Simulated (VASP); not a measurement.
# GW-BSE spectrum of WS2 (Tungstenite), part 2 of 4

What does the electron-hole attraction do to the spectrum of WS2 (Tungstenite)? The cell has space group P6_3/mmc. The start is a cell from a database of measured crystal structures.

VASP 6.6.1, plane waves and PAW; the level of theory is named at each step.

So far. Step 2 (Relaxation): At LDA, with these data sets, the largest force is down to 0.0048 eV/Å.

The database entry behind the starting cell differs from later determinations by our own check (an axis about 1.4 % long against later determinations), so it need not match the best structure at ambient conditions.

### 3. Ground state

This step: LDA, no spin polarisation; plane waves and PAW (W_sv_GW, S_GW) (VASP 6.6.1).

The orbitals come from a self-consistent LDA run with a tight EDIFF and a narrow smearing. KPOINTS_OPT adds the bands along a path, which shows whether the mesh holds the band edges.

Contents of INCAR:

```
SYSTEM = WS2
PREC = Accurate
ENCUT = 340
EDIFF = 1E-08
NELM = 100
ISMEAR = 0
SIGMA = 0.01
LREAL = .FALSE.
ALGO = Normal
GGA = CA
NBANDS = 32
LASPH = .TRUE.
LORBIT = 11
LWAVE = .TRUE.
LCHARG = .FALSE.
KPAR = 8
```

Contents of POSCAR:

```
WS2
1.0
    3.1800000000      0.0000000000      0.0000000000
   -1.5900000000      2.7539607840      0.0000000000
    0.0000000000      0.0000000000     12.5000000000
W S
2 4
Direct
    0.3333333333      0.6666666667      0.2500000000
    0.6666666667      0.3333333333      0.7500000000
    0.3333333333      0.6666666667      0.6260344509
    0.6666666667      0.3333333333      0.1260344509
    0.3333333333      0.6666666667      0.8739655491
    0.6666666667      0.3333333333      0.3739655491
```

Contents of KPOINTS:

```
Automatic mesh
0
Gamma
6 6 2
0 0 0
```

Contents of KPOINTS_OPT:

```
Line mode
12
Line-mode
Reciprocal
  0.00000000   0.00000000   0.00000000 GAMMA
  0.50000000   0.00000000   0.00000000 M

  0.50000000   0.00000000   0.00000000 M
  0.33333333   0.33333333   0.00000000 K

  0.33333333   0.33333333   0.00000000 K
  0.00000000   0.00000000   0.00000000 GAMMA

  0.00000000   0.00000000   0.00000000 GAMMA
  0.00000000   0.00000000   0.50000000 A

  0.00000000   0.00000000   0.50000000 A
  0.50000000   0.00000000   0.50000000 L

  0.50000000   0.00000000   0.50000000 L
  0.33333333   0.33333333   0.50000000 H

  0.33333333   0.33333333   0.50000000 H
  0.00000000   0.00000000   0.50000000 A

  0.50000000   0.00000000   0.50000000 L
  0.50000000   0.00000000   0.00000000 M

  0.33333333   0.33333333   0.00000000 K
  0.33333333   0.33333333   0.50000000 H
```

The projector-augmented-wave data sets are W_sv_GW and S_GW (LDA family, release 64).

Launch:

```console
mpirun -np 8 vasp_std
```

Output:

```text
[banner, memory and clock lines left out]
running    8 mpi-ranks, on    1 nodes
 distrk:  each k-point on    1 cores,    8 groups
 distr:  one band on    1 cores,    1 groups

 POSCAR found type information on POSCAR W S
 POSCAR found :  2 types and       6 ions
 [... a notice as in an earlier step ...]

 LDA part: xc-table for (Slater(with rela. corr.)+CA(PZ))
 , standard interpolation
 POSCAR, INCAR and KPOINTS ok, starting setup
 FFT: planning ... GRIDC
 FFT: planning ... GRID_SOFT
 FFT: planning ... GRID
 WAVECAR not read
 entering main loop
       N       E                     dE             d eps       ncg     rms          rms(c)
DAV:   1     0.342291568351E+03    0.34229E+03   -0.24062E+04  1048   0.109E+03
DAV:   2    -0.364363141901E+02   -0.37873E+03   -0.37214E+03  1192   0.320E+02
DAV:   3    -0.610590602773E+02   -0.24623E+02   -0.24546E+02  1136   0.822E+01
DAV:   4    -0.619547566398E+02   -0.89570E+00   -0.89514E+00  1296   0.157E+01
DAV:   5    -0.619671755239E+02   -0.12419E-01   -0.12416E-01  1176   0.200E+00    0.105E+02
DAV:   6    -0.570139969338E+02    0.49532E+01   -0.27083E+01  1016   0.214E+01    0.981E+01
DAV:   7    -0.573225072150E+02   -0.30851E+00   -0.12103E+01  1096   0.149E+01    0.769E+00
DAV:   8    -0.565000450967E+02    0.82246E+00   -0.35381E+00  1128   0.826E+00    0.146E+00
DAV:   9    -0.565221726868E+02   -0.22128E-01   -0.28550E-01  1152   0.234E+00    0.136E+00
DAV:  10    -0.565195259775E+02    0.26467E-02   -0.14771E-02  1152   0.648E-01    0.696E-01
DAV:  11    -0.565185548369E+02    0.97114E-03   -0.32629E-03  1176   0.270E-01    0.659E-01
DAV:  12    -0.565185540669E+02    0.76999E-06   -0.61082E-04  1160   0.125E-01    0.412E-01
DAV:  13    -0.565185463200E+02    0.77469E-05   -0.61931E-05  1312   0.310E-02    0.132E-01
DAV:  14    -0.565185486716E+02   -0.23516E-05   -0.82257E-06  1160   0.143E-02    0.388E-02
DAV:  15    -0.565185477109E+02    0.96075E-06   -0.59436E-06  1216   0.111E-02    0.127E-02
DAV:  16    -0.565185478632E+02   -0.15236E-06   -0.75812E-07  1112   0.433E-03    0.999E-03
DAV:  17    -0.565185477639E+02    0.99320E-07   -0.13084E-07  1096   0.154E-03    0.260E-03
DAV:  18    -0.565185477628E+02    0.11523E-08   -0.16633E-08   824   0.683E-04
   1 F= -.56518548E+02 E0= -.56518548E+02  d E =-.152254E-66
 Start KPOINTS_OPT (optional k-point list driver)
k-point batch [1-14\108]
       N       E                     dE             ncg
DAV:   1    -0.256467627806E+04   -0.14791E+05     1048
DAV:   2    -0.799334001097E+04   -0.54287E+04     1208
DAV:   3    -0.834226742388E+04   -0.34893E+03     1128
DAV:   4    -0.835671999225E+04   -0.14453E+02     1304
DAV:   5    -0.835695020843E+04   -0.23022E+00     1160
DAV:   6    -0.835695832168E+04   -0.81133E-02     1336
DAV:   7    -0.835695859996E+04   -0.27828E-03     1216
DAV:   8    -0.835695861115E+04   -0.11191E-04     1376
DAV:   9    -0.835695861155E+04   -0.39572E-06     1040
DAV:  10    -0.835695861157E+04   -0.19087E-07      776
DAV:  11    -0.835695861157E+04   -0.50386E-09      752
[...]
k-point batch [99-108\108]
       N       E                     dE             ncg
DAV:   1     0.441965690083E+04   -0.19799E+05      792
DAV:   2     0.911356707283E+03   -0.35083E+04      824
DAV:   3     0.672555715716E+03   -0.23880E+03      824
DAV:   4     0.663947898453E+03   -0.86078E+01      944
DAV:   5     0.663851499994E+03   -0.96398E-01      824
DAV:   6     0.663848601989E+03   -0.28980E-02      952
DAV:   7     0.663848539367E+03   -0.62622E-04      920
DAV:   8     0.663848536574E+03   -0.27935E-05     1000
DAV:   9     0.663848536541E+03   -0.33175E-07      632
DAV:  10     0.663848536539E+03   -0.16271E-08      560
 writing wavefunctions
```

Elapsed: 32 s, on 8 MPI ranks of AMD EPYC 9R14 (Zen 4), shared host; peak memory 1.4 GiB; 3.6 min of CPU time.

Parts of OUTCAR (step 3):

```text
 Found     14 irreducible k-points:

   k-points           NKPTS =     14   k-points in BZ     NKDIM =     14   number of bands    NBANDS=     32

   dimension x,y,z NGX =    20 NGY =   20 NGZ =   80
   dimension x,y,z NGXF=    40 NGYF=   40 NGZF=  160

   ENCUT  =  340.0 eV  24.99 Ry    5.00 a.u.   4.78  4.78 18.79*2*pi/ulx,y,z

   NELECT =      52.0000    total number of electrons

 E-fermi :   7.4218

 k-point     1 :       0.0000    0.0000    0.0000
  band No.  band energies     occupation
    ...
     22       4.9386      2.00000
     23       4.9386      2.00000
     24       5.7542      2.00000
     25       6.1589      2.00000
     26       7.3016      2.00000
     27       9.4905      0.00000
     28       9.4906      0.00000
     29       9.4962      0.00000
     30       9.4965      0.00000
     31       9.6497      0.00000
    ...

 k-point     2 :       0.1667    0.0000    0.0000
  band No.  band energies     occupation
    ...
     22       4.3439      2.00000
     23       4.9659      2.00000
     24       5.8555      2.00000
     25       6.0817      2.00000
     26       6.4714      2.00000
     27       8.8250      0.00000
     28       9.2806      0.00000
     29       9.3141      0.00000
     30       9.4712      0.00000
     31       9.5159      0.00000
    ...

  Total       -4.5999391     -4.5999391     -2.2459777      0.0000000      0.0000000     -0.0000000
  in kB      -67.3236693    -67.3236693    -32.8716227      0.0000000      0.0000000     -0.0000000
  external PRESSURE =     -55.8396538 kB  Pullay stress =       0.0000000 kB

  energy-cutoff  :      340.00
  volume of cell :      109.47
      direct lattice vectors                 reciprocal lattice vectors
     3.180000000  0.000000000  0.000000000     0.314465409  0.181556688  0.000000000
    -1.590000000  2.753960784  0.000000000     0.000000000  0.363113377  0.000000000
     0.000000000  0.000000000 12.500000000     0.000000000  0.000000000  0.080000000

 POSITION                                       TOTAL-FORCE (eV/Angst)
 -----------------------------------------------------------------------------------
     -0.00000      1.83597      3.12500         0.000000      0.000000      0.000000
      1.59000      0.91799      9.37500        -0.000000     -0.000000      0.000000
     -0.00000      1.83597      7.82543         0.000000      0.000000      0.030214
      1.59000      0.91799      1.57543         0.000000     -0.000000      0.030214
     -0.00000      1.83597     10.92457         0.000000      0.000000     -0.030214
      1.59000      0.91799      4.67457         0.000000     -0.000000     -0.030214
 -----------------------------------------------------------------------------------
    total drift:                               -0.000000      0.000000     -0.000000

  FREE ENERGIE OF THE ION-ELECTRON SYSTEM (eV)
  ---------------------------------------------------
  free  energy   TOTEN  =       -56.5185477628 eV

  energy  without entropy=      -56.5185477628  energy(sigma->0) =      -56.51854776

 total charge
# of ion       s       p       d       f       tot
--------------------------------------------------
    1        3.074   6.026   3.096   0.065  12.262
    2        3.074   6.026   3.096   0.065  12.262
    3        1.346   2.314   0.080   0.000   3.740
    4        1.346   2.314   0.080   0.000   3.740
    5        1.346   2.314   0.080   0.000   3.740
    6        1.346   2.314   0.080   0.000   3.740
--------------------------------------------------
tot         11.533  21.309   6.512   0.131  39.485

[... 3 parts as in an earlier step ...]

[... 7 further parts left out ...]
```

This step gave:

| Property | Result |
| --- | --- |
| free energy (TOTEN) | -56.5185 eV |
| Fermi energy | 7.422 eV |
| pressure | -5.584 GPa |
| least gap on mesh and path | 0.9747 eV |
| least direct gap on mesh and path | 1.691 eV |

The highest empty bands on the path are converged less tightly, to about 0.1 eV. Electronic bands along the path, in eV, zero at the valence-band top; v1 is the highest filled band, c1 the lowest empty one:

| point | v4 | v3 | v2 | v1 | c1 | c2 | c3 | c4 |
| --- | --- | --- | --- | --- | --- | --- | --- | --- |
| Γ | -2.36 | -1.55 | -1.14 | 0.00 | 2.19 | 2.19 | 2.19 | 2.21 |
| M | -2.05 | -1.89 | -1.69 | -1.53 | 2.09 | 2.12 | 2.46 | 2.68 |
| K | -2.88 | -2.88 | -0.82 | -0.65 | 1.04 | 1.04 | 2.09 | 3.22 |
| Γ | -2.36 | -1.55 | -1.14 | 0.00 | 2.19 | 2.19 | 2.19 | 2.20 |
| A | -2.38 | -2.38 | -0.31 | -0.31 | 2.19 | 2.19 | 2.19 | 2.19 |
| L | -1.97 | -1.97 | -1.60 | -1.60 | 2.10 | 2.10 | 2.59 | 2.59 |
| H | -3.01 | -3.01 | -0.74 | -0.74 | 1.04 | 1.04 | 2.57 | 2.57 |
| A | -2.38 | -2.38 | -0.31 | -0.31 | 2.19 | 2.19 | 2.19 | 2.21 |
| jump to L | -1.97 | -1.97 | -1.60 | -1.60 | 2.10 | 2.10 | 2.59 | 2.59 |
| M | -2.05 | -1.89 | -1.69 | -1.53 | 2.09 | 2.12 | 2.46 | 2.68 |
| jump to K | -2.88 | -2.88 | -0.82 | -0.65 | 1.04 | 1.04 | 2.09 | 3.22 |
| H | -3.01 | -3.01 | -0.74 | -0.74 | 1.04 | 1.04 | 2.57 | 2.57 |

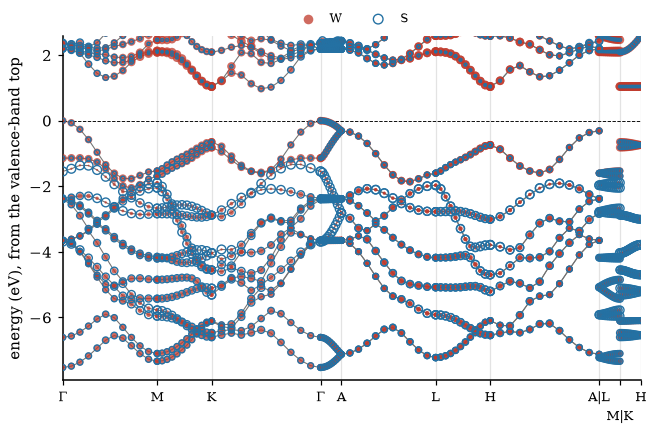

Electronic bands along the path; dots are coloured as in the legend, and their area grows with the weight.

The cell has a gap of 0.975 eV on mesh and path and a pressure of -5.6 GPa, which holds the misfit of the given cell and coordinates with this functional, and any error of cutoff, mesh and data sets. Spin-orbit coupling is left out, which can shift or reorder these edges.

### 4. Empty bands

The next step needs empty bands that the ground-state run didn't converge, so the Hamiltonian is diagonalised exactly for NBANDS bands, in a single step. LOPTICS writes the k-derivatives of the orbitals (WAVEDER), which give the long-wavelength limit of the screening.

Contents of INCAR:

```
SYSTEM = WS2
PREC = Accurate
ENCUT = 340
ISMEAR = 0
SIGMA = 0.01
LREAL = .FALSE.
GGA = CA
NBANDS = 256
LASPH = .TRUE.
ALGO = Exact
NELM = 1
LWAVE = .TRUE.
LCHARG = .FALSE.
LOPTICS = .TRUE.
NEDOS = 1000
CSHIFT = 0.1
```

POSCAR is that of step 3.

KPOINTS is that of step 3.

Launch:

```console
mpirun -np 8 vasp_std
```

Output:

```text
[banner, memory and clock lines left out]
running    8 mpi-ranks, on    1 nodes
 distrk:  each k-point on    8 cores,    1 groups
 distr:  one band on    1 cores,    8 groups

 POSCAR found type information on POSCAR W S
 POSCAR found :  2 types and       6 ions
 [... a notice as in an earlier step ...]

 LDA part: xc-table for (Slater(with rela. corr.)+CA(PZ))
 , standard interpolation
 found WAVECAR, reading the header
  number of bands has changed, file:    32 present:   256
  trying to continue reading WAVECAR, but it might fail
 POSCAR, INCAR and KPOINTS ok, starting setup
 FFT: planning ... GRIDC
 FFT: planning ... GRID_SOFT
 FFT: planning ... GRID
 reading WAVECAR
 random initialization beyond band           32
 the WAVECAR file was read successfully
 initial charge from wavefunction
 entering main loop
       N       E                     dE             d eps       ncg     rms          rms(c)
DIA:   1    -0.565185477749E+02   -0.56519E+02    0.00000E+00     0   0.000E+00
   1 F= -.56518548E+02 E0= -.56518548E+02  d E =-.341051E-24
 writing wavefunctions
 optical routines
 imaginary and real dielectric function
 recalculating local potential from charge density
 direction            1
 direction            2
 direction            3
```

Wall time 29 s (8 MPI ranks); peak memory 1.8 GiB.

Parts of OUTCAR (step 4):

```text
 Found     14 irreducible k-points:

   k-points           NKPTS =     14   k-points in BZ     NKDIM =     14   number of bands    NBANDS=    256

   NELECT =      52.0000    total number of electrons

 E-fermi :   7.3701

 k-point     1 :       0.0000    0.0000    0.0000
  band No.  band energies     occupation
    ...
     22       4.9387      2.00000
     23       4.9387      2.00000
     24       5.7542      2.00000
     25       6.1590      2.00000
     26       7.3017      2.00000
     27       9.4906      0.00000
     28       9.4906      0.00000
     29       9.4963      0.00000
     30       9.4963      0.00000
     31       9.6495      0.00000
    ...

 k-point     2 :       0.1667    0.0000    0.0000
  band No.  band energies     occupation
    ...
     22       4.3440      2.00000
     23       4.9659      2.00000
     24       5.8555      2.00000
     25       6.0817      2.00000
     26       6.4714      2.00000
     27       8.8250      0.00000
     28       9.2807      0.00000
     29       9.3142      0.00000
     30       9.4713      0.00000
     31       9.5160      0.00000
    ...

  Total       -4.6021492     -4.6021492     -2.2521687      0.0000000     -0.0000000      0.0000000
  in kB      -67.3560159    -67.3560159    -32.9622322      0.0000000     -0.0000000      0.0000000
  external PRESSURE =     -55.8914213 kB  Pullay stress =       0.0000000 kB

 POSITION                                       TOTAL-FORCE (eV/Angst)
 -----------------------------------------------------------------------------------
     -0.00000      1.83597      3.12500        -0.000000      0.000000     -0.000000
      1.59000      0.91799      9.37500         0.000000     -0.000000     -0.000000
     -0.00000      1.83597      7.82543         0.000000     -0.000000      0.030181
      1.59000      0.91799      1.57543        -0.000000      0.000000      0.030181
     -0.00000      1.83597     10.92457         0.000000     -0.000000     -0.030181
      1.59000      0.91799      4.67457        -0.000000      0.000000     -0.030181
 -----------------------------------------------------------------------------------
    total drift:                               -0.000000      0.000000     -0.000000

  FREE ENERGIE OF THE ION-ELECTRON SYSTEM (eV)
  ---------------------------------------------------
  free  energy   TOTEN  =       -56.5185477749 eV

  energy  without entropy=      -56.5185477749  energy(sigma->0) =      -56.51854777

 plasma frequency squared (from intraband transitions) (eV^2)
  --------------------------------------------------------------------------------------
       0.000       0.000       0.000
       0.000       0.000       0.000
       0.000       0.000       0.000

[... 8 parts as in an earlier step ...]

[... 5 further parts left out ...]
```

WAVECAR now holds 256 bands for 52 electrons. Its independent-particle dielectric tensor has xx, yy, zz = 15.8, 15.8, 9.0 on this mesh, which isn't tested for convergence in mesh or bands and lacks local fields.

(Continued in part 3 of 4.)

[Lines on the potential files, build, host, timing and source positions are cut from VASP's logs without a mark.]

[Logs are printed without paths, hosts, clocks, repeated set-up lines and the standing remarks that a program may print on its own settings, such as how far it seeks lower states.]

[Hosts, paths, dates, database ids (printed as entryN), source tags and the programs' standing remarks are cut or masked in the printed files.]

[Pressures printed for these runs are not shown converged in the cutoff: they can be off by several GPa and have the wrong sign.]

[In band tables of VASP the shares of atoms and orbitals are scaled to a sum of 1 inside the atoms' spheres.]
